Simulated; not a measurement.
# V/MgO/TiC, plane by plane

A film of MgO between V and TiC, with empty space beyond the electrodes. The atoms were relaxed with PBE.

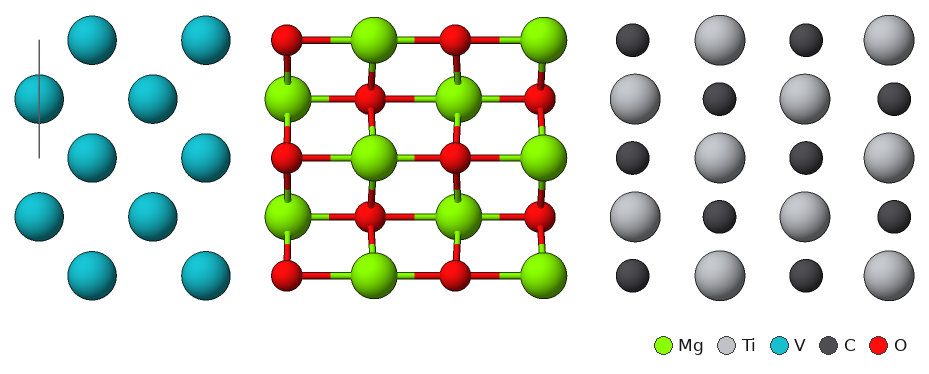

MgO has the rock-salt structure here. Left to right the picture shows four planes of V, four planes that hold Mg and O, and four planes of TiC. From its first to its last plane the MgO film measures 6.46 Å. Next to it the electrodes' nearest planes stand 2.07 Å away on the left and 2.34 Å on the right. To share one net in the plane, the materials are stretched (+) or compressed (−) along the interface: V by +0.4 %, MgO by −0.4 % and TiC by −2.2 %.

```
plane         atoms  distance to the next (Å)
    1           1 V                      1.34
    2           1 V                      1.54
    3           1 V                      1.35
    4           1 V                      2.07
    5  1 O and 1 Mg                      2.15
    6  1 O and 1 Mg                      2.16
    7  1 O and 1 Mg                      2.15
    8  1 O and 1 Mg                      2.34
    9  1 C and 1 Ti                      2.18
   10  1 C and 1 Ti                      2.18
   11  1 C and 1 Ti                      2.19
   12  1 C and 1 Ti
```

The run (relaxation of atoms, PBE, MgTiVCO, 20 atoms, k-mesh 8×8×1, cutoff 420 eV) took 1.8 min on 4 threads of Arm Neoverse V1, shared host.
